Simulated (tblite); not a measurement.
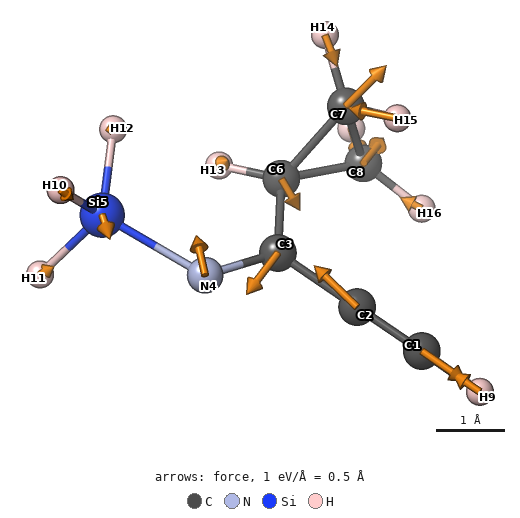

Starting geometry of C6H9NSi with the computed forces as orange arrows. Style: ball-and-stick. Shown at a tilt.

Computed with GFN2-xTB geometry optimisation, gas phase in tblite 0.8.0. 

> What follows when this structure is relaxed?

It isn't relaxed: the largest force vector, on C atoms, is 1.85 eV/Å. The final displacements have little in common with the starting forces (cosine between the two patterns 0.15). Over 88 geometry steps the energy falls by 14.5 kcal/mol. The atom that moves furthest after the best rigid fit is an H atom (0.78 Å). By element the largest moves are H 0.78 Å, C 0.45 Å, Si 0.31 Å, N 0.29 Å. Some distances before and after: N–Si 1.789 → 1.707 Å, C–H 1.136 → 1.080 Å, C–H 1.114 → 1.079 Å, H–Si 1.491 → 1.460 Å. Bond angles that change, for instance: C–N–Si 121.7° → 137.6°, N–Si–H 111.3° → 103.5°, C–C–H 111.9° → 118.1°. Among other motions, torsion angles change about C–C by about 25°. Cost: 0.52 s on 1 thread of Arm Neoverse V2, with other jobs on the host.
